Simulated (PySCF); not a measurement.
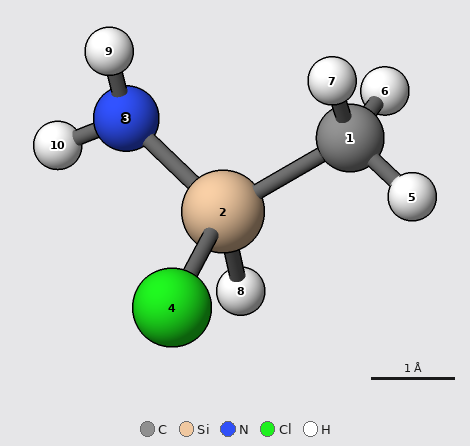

Fig. 1: The structure as given in the input (ball-and-stick view, seen at a tilt; atoms are numbered from 1 in the order of the input).

**Polarizability calculation of CH$_{6}$ClNSi**

CH$_{6}$ClNSi, computed with PBE0/cc-pVDZ, RKS (PySCF 2.14.0).

The geometry comes from this level: PBE0-D4/def2-TZVP.

Input (job.py)
```python
import numpy
from pyscf import gto, dft
from pyscf.prop.polarizability import rks

molecule = gto.Mole()
molecule.atom = '''
C     -1.746674     1.814704    -0.811826
Si    -0.105069    -1.204889    -0.138706
N      2.269183    -0.716584     1.985724
Cl     1.124198    -2.631444    -3.591991
H     -3.250329     1.529733    -2.195106
H     -2.569083     2.588358     0.916517
H     -0.428779     3.201763    -1.590016
H     -1.769729    -3.192692     0.911982
H      3.491269     0.723009     1.734013
H      3.142048    -2.208523     2.785078
'''
molecule.spin = 0
molecule.max_memory = 1860
molecule.unit = 'bohr'
molecule.basis = 'cc-pvdz'
molecule.verbose = 3
molecule.build()

mf = dft.RKS(molecule)
mf.xc = 'pbe0'
mf.grids.level = 3
mf.conv_tol = 1e-10
mf.kernel()
if not mf.converged:
    mf = mf.newton().run(mf.mo_coeff, mf.mo_occ)

energy = mf.e_tot
print(f'total energy: {energy:.8f} hartree')
pol = rks.Polarizability(mf)
alpha = pol.polarizability()
print('isotropic polarizability %.4f bohr^3' % (numpy.trace(alpha) / 3))
alpha_w = pol.polarizability_with_freq(freq=0.0774)
```

Hardware: 1 thread of Arm Neoverse V1, 24 GiB of memory available, shared host.

Launch command:
```bash
OMP_NUM_THREADS=1 python job.py
```

The program's output
```
converged SCF energy = -845.867367325991
total energy: -845.86736733 hartree
isotropic polarizability 48.5529 bohr^3
```

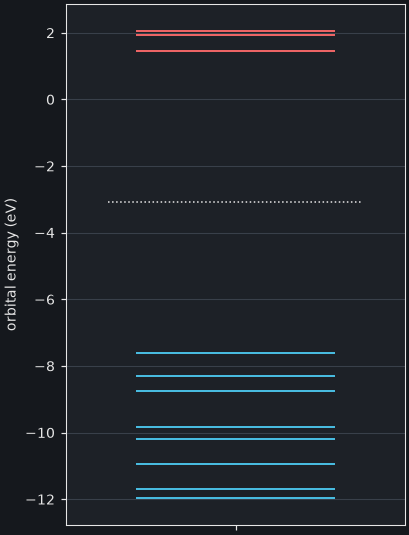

Fig. 2: Orbital energies near the frontier; the dotted line parts filled from empty levels, and levels within 0.02 eV of each other stand side by side. Highest filled −7.60 eV, lowest empty 1.46 eV, 9.06 eV apart.

Results in brief

| quantity | value |
| --- | --- |
| outcome | converged |
| total energy | −845.867367 hartree |
| basis functions | 94 |
| HOMO | −7.60 eV |
| LUMO | 1.46 eV |
| dipole moment | 2.25 D |
| wall time | 7.7 min |
| peak memory | 0.52 GiB |
